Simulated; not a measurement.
# BrH₆N₃Ti: what the fields show

```yaml
atoms:
  - { symbol: Br, position_ang: [1.3057, 2.4693, 0.4451] }
  - { symbol: N, position_ang: [-1.5404, 0.6021, -0.5212] }
  - { symbol: N, position_ang: [0.1207, -0.6529, 1.6146] }
  - { symbol: N, position_ang: [1.0777, -0.6496, -1.2104] }
  - { symbol: Ti, position_ang: [0.2018, 0.3677, 0.0687] }
  - { symbol: H, position_ang: [-2.1728, 1.2695, -0.0828] }
  - { symbol: H, position_ang: [-1.9608, 0.2135, -1.3600] }
  - { symbol: H, position_ang: [0.9278, -0.7719, 2.2246] }
  - { symbol: H, position_ang: [-0.7089, -1.0532, 2.0421] }
  - { symbol: H, position_ang: [1.4015, -0.2485, -2.0890] }
  - { symbol: H, position_ang: [1.4129, -1.6029, -1.1108] }
```

Geometry: PBE0-D4/def2-SVP.

The calculation used isolated molecule in a Gaussian basis; Kohn-Sham density functional theory, functional PBE0.

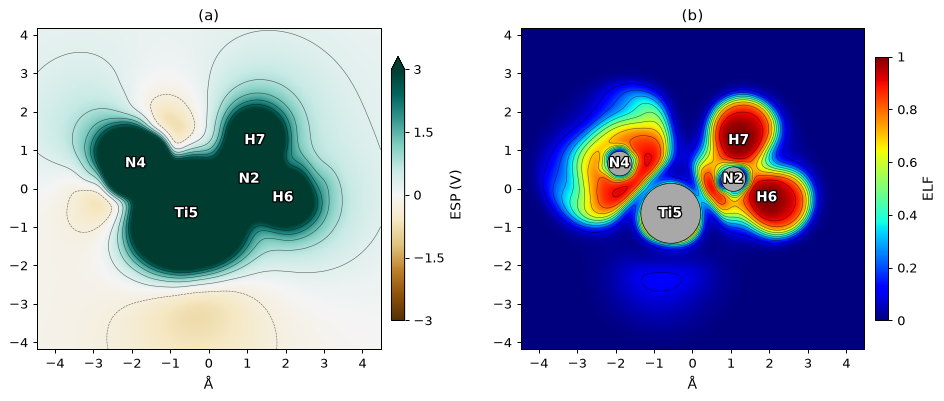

Figure 1. (a) molecular electrostatic potential; (b) electron localisation function on the plane of atoms N2, Ti5 and N4. Grey discs cover the atomic cores in the ELF map.

> Describe what can be read from this map.

The plane passes through N, Ti and H nuclei.
Ti–N (1.85 Å): the ELF peaks at about 0.90 in the valence shell of N, 0.6 Å from its nucleus, and is about 0.35 at the midpoint.
N–H (1.02 Å): the ELF climbs to about 1 towards the hydrogen, as it does in any bond to H; a covalent bond by its length.
In this plane, outside the dense part of the molecule, the potential is most negative (−0.8 V) near Br1, which lies off the plane.

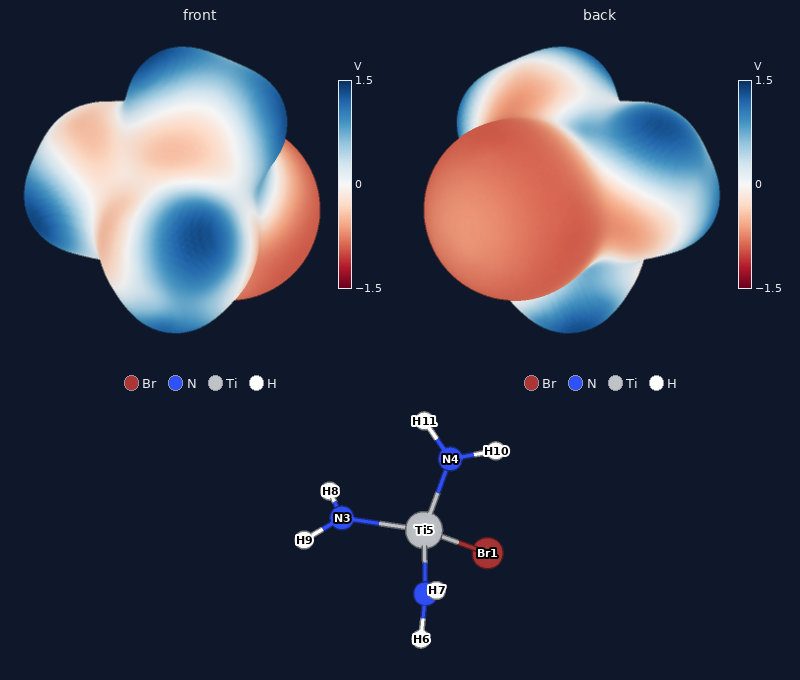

Figure 2. The electrostatic potential painted on the density surface at 0.001 e/bohr³, seen from the front and from behind; red is negative and blue positive. The bare structure is drawn below in the same view.

> Describe the electrostatic potential map.

The most negative region (about −0.9 V) lies over Br1, the most positive (about +1.3 V) over the H atoms.

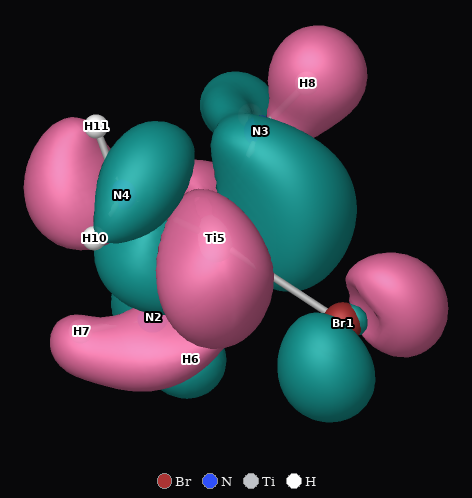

Figure 3. The LUMO at ±0.06 Å⁻³ᐟ² (teal and pink are the two phases), seen at an oblique angle.

> What is the character of this orbital?

It lies mainly on Ti5 (about 70 %) and Br1 (about 5 %). It is one of a degenerate set, so its orientation is arbitrary. Its energy is −1.47 eV.

The run behind this (11 atoms in its input) needed 17 s on 2 threads of Arm Neoverse N1. Launch command: `dft run input.yaml --threads 2 --pin off --max-ram 6090MiB --events-out events.jsonl --progress --plain --runs-dir runs`. The host was shared with other jobs. The program was a development build.
